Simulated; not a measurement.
# Gap against strain: (10,0) SiC nanotube

**Method.** Plane waves with PAW datasets, PBE, Fermi-Dirac smearing of 0.05 eV, no spin-orbit coupling. The period is scaled from its relaxed value of 5.353 Å and the atoms relax, within the symmetry of the start, at each strain ε (in %); gaps, in eV, are read on a band path.

| period (Å) | energy (eV a cell) | place of the conduction minimum (Γ = 0, Z = 1) | ε | gap |
| --- | --- | --- | --- | --- |
| 5.139 | +1.302 | 0.00 | −4 | 1.778 |
| 5.246 | +0.321 | 0.00 | −2 | 1.767 |
| 5.353 | 0.000 | 0.00 | 0 | 1.736 |
| 5.460 | +0.325 | 0.00 | 2 | 1.679 |
| 5.567 | +1.271 | 0.00 | 4 | 1.57 |

One run is withheld: period (Å) = 5.674, with ε = 6. Fit a straight line gap = a + b × ε to the 5 rows shown and predict it.

**Fit.** The means are 0 for ε and 1.706 for gap. The sum of products of deviations is −1.009 and the sum of squares in ε is 40, so b = −1.009 / 40 = −0.02521 and a = 1.706 − (−0.02521) × 0 = 1.706. The residuals' standard deviation, with 3 degrees of freedom, is σ = 0.035.

**Prediction.** gap = 1.706 + (−0.02521) × 6 = 1.555. The run gave 1.46, so the prediction less the run is +0.095. The standard error of a prediction there, σ√(1 + 1/5 + (6 − 0)²/40), is 0.051, and the miss is 1.9 times that, for a point outside the fitted range. With so few rows σ is itself uncertain.

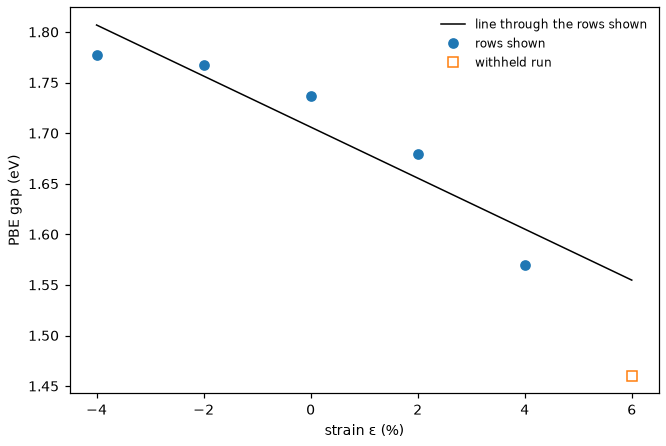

The fitted line, the rows shown and the withheld run.

The gap narrows at every step from compression to tension.

**Limits.** Kohn-Sham gaps of a wire among periodic images, which in a check on one flat ribbon (7 Å apart) lowered the gap by 0.2 eV and flattened the slope; the slope b × 100 is a mean deformation potential of the gap, in eV per unit strain. Between neighbouring runs it lies between −5.5 and −0.5 eV, so a bend, a kink or scatter between runs makes one line a rough account. The unstrained row comes from a denser mesh than the others, which shifts its energy a little. Series of this kind are told only where this holds: a gap at every strain (compound wires with polar facets were set aside first). 88 of 101 did.

Measured cost of this study's runs, whether or not they are used above (PBE, SiC, 40 atoms, cutoff 420 eV), all on 4 threads of Arm Neoverse V1, shared host:

| run | k-mesh | runs | wall time |
| --- | --- | --- | --- |
| cell relaxation | 1×1×15 | 1 | 3 min |
| SCF, bands and DOS | 1×1×15 | 1 | 9 min |
| relaxation of atoms and bands | 1×1×12 | 2 | 9.7 min each |
| relaxation of atoms and bands | 1×1×11 | 3 | 9.8 to 9.9 min each |
